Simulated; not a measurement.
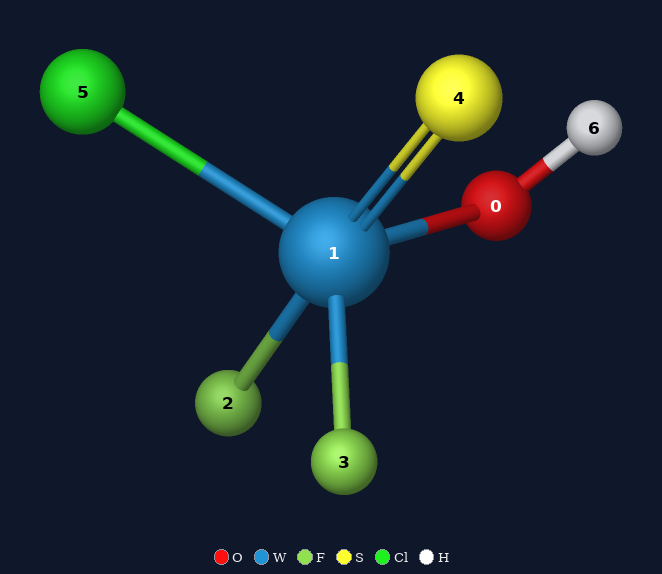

Starting geometry of the run. Atoms are numbered from 0, in the order of the input.

The calculation was set up as follows.

```yaml
crystal:
  periodic: [false, false, false]
  atoms:
    - {symbol: O, position_ang: [-0.749975, -0.389620, -1.287552]}
    - {symbol: W, position_ang: [0.129653, -0.008371, 0.301633]}
    - {symbol: F, position_ang: [-1.485239, -0.657570, 1.096908]}
    - {symbol: F, position_ang: [0.873990, -1.357247, 1.312964]}
    - {symbol: S, position_ang: [1.987121, 0.605188, -0.560064]}
    - {symbol: Cl, position_ang: [-0.403555, 1.983309, 1.210495]}
    - {symbol: H, position_ang: [-0.290696, -0.243788, -2.120084]}
basis:
  gaussian: {orbitals: def2-SVP}
hamiltonian: {xc: {name: BLYP}, dispersion: d4}
md: {timestep: 1 fs, n_steps: 50, ensemble: nvt_nose_hoover, temperature: 500, initial_velocities: maxwell_boltzmann, seed: 926}
```

Command:

```sh
dft run in.yaml --threads 4 --pin off --events-out ev --progress --plain --max-ram 10444MiB
```

What the program printed (its end):

```
mean field -32672.54404697 eV, -1200.6938474805 hartree, gradient 2.6e-5 eV, S^2 0.000000; 0 other end points of the search recorded, 0 dependent functions left out
the calculation of the forces begins
reference -32672.54445222 eV, -1200.6938623730 hartree; 37, 37 occupied and 78, 78 virtual orbitals, 1204 factors
1204 factors; their error is unknown
mean field -32672.54404697 eV, -1200.6938474805 hartree, gradient 2.6e-5 eV, S^2 0.000000; 1 other end points of the search recorded, 0 dependent functions left out
the calculation of the forces begins
reference -32672.54445222 eV, -1200.6938623730 hartree; 37, 37 occupied and 78, 78 virtual orbitals, 1204 factors
md step    50: t =    50.00 fs  T =   349.9 K  F+E_penalty+E_count = -32673.05552168 eV  E_kin = 0.226134 eV  conserved = -32672.84467310 eV  (36 SCF iters, 23 dispersion substeps)
Total energy: -32673.05592693 eV, -1200.7126587218 hartree
Atom 0 at    -0.690895    -0.339462    -1.282816 Å, force    -0.816901    -0.751417    -1.292937 eV/Å
Atom 1 at     0.144134    -0.021741     0.321876 Å, force    -1.681396     1.788333     0.849333 eV/Å
Atom 2 at    -1.543043    -0.665741     1.135838 Å, force     0.499537     0.219932    -0.123757 eV/Å
Atom 3 at     0.868992    -1.470420     1.172434 Å, force     0.616428    -1.169823     0.913684 eV/Å
Atom 4 at     1.981170     0.605971    -0.588170 Å, force     1.140348     0.399312    -0.185525 eV/Å
Atom 5 at    -0.468959     2.103240     1.182712 Å, force     0.334818    -0.785944    -0.192700 eV/Å
Atom 6 at    -0.196367    -0.557073    -2.101326 Å, force    -0.092834     0.299607     0.031901 eV/Å
Dipole moment:     0.267690    -0.059546    -0.561000 e Å
```

The run converged.

The calculation behind this (7 atoms in its input) took 2.5 min of wall time on 4 threads of Intel Xeon at 2.5 GHz. The host was shared with other jobs. The program was a development build.
